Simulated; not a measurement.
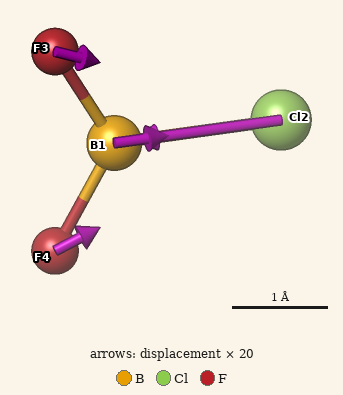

This is a relaxation of BClF2. The starting structure is drawn; purple arrows show the displacements, magnified 20 times. The two geometries are superimposed by the best rigid fit.

Style: ball-and-stick. Shown at a tilt.

The run prepares the start of a later molecular dynamics calculation, from a guessed geometry.

These are results of RKS r2SCAN-D4/def2-SVP, not measurements.

The input:
```yaml
crystal:
  periodic: [false, false, false]
  atoms:
    - { symbol: B, position_ang: [0.0, 0.0, 0.0] }
    - { symbol: Cl, position_ang: [0.0, 0.0, 1.86] }
    - { symbol: F, position_ang: [1.1431, 0.0, -0.66] }
    - { symbol: F, position_ang: [-1.1431, 0.0, -0.66] }
basis:
  gaussian: { orbitals: def2-SVP }
hamiltonian:
  xc: r2scan
  dispersion: d4
relax:
  f_tol: 0.02
  max_steps: 40
output:
  orbitals: {}
```

Command:
```bash
dft run input.yaml --threads 1 --pin off --max-ram 2048MiB --backend cpu --events-out ev --progress --plain --runs-dir out
```

Q: Atoms of which element are displaced furthest, and by how much?

A: Chlorine: up to 0.082 Å, against 0.031 Å for boron.

Q: Describe the change and its energy.

A: Over 4 accepted moves (5 points after the start) the energy falls by 13.2 kJ/mol. The largest force component goes from 2.2 to 0.0027 eV/Å. The line search rejected the trial step at point 3 of the run, counted from 0. The atom that moves furthest after the best rigid fit is Cl2 (0.082 Å). Largest moves by element: Cl 0.082 Å, B 0.031 Å, F 0.028 Å. Near-neighbour distances that change, for instance: B1–Cl2 1.860 → 1.747 Å, B1–F3 1.320 → 1.314 Å. Cost: 14 s on 1 thread of AMD EPYC 7R43 64-Core Processor (Zen 3), on a shared host, peak memory 0.13 GiB.
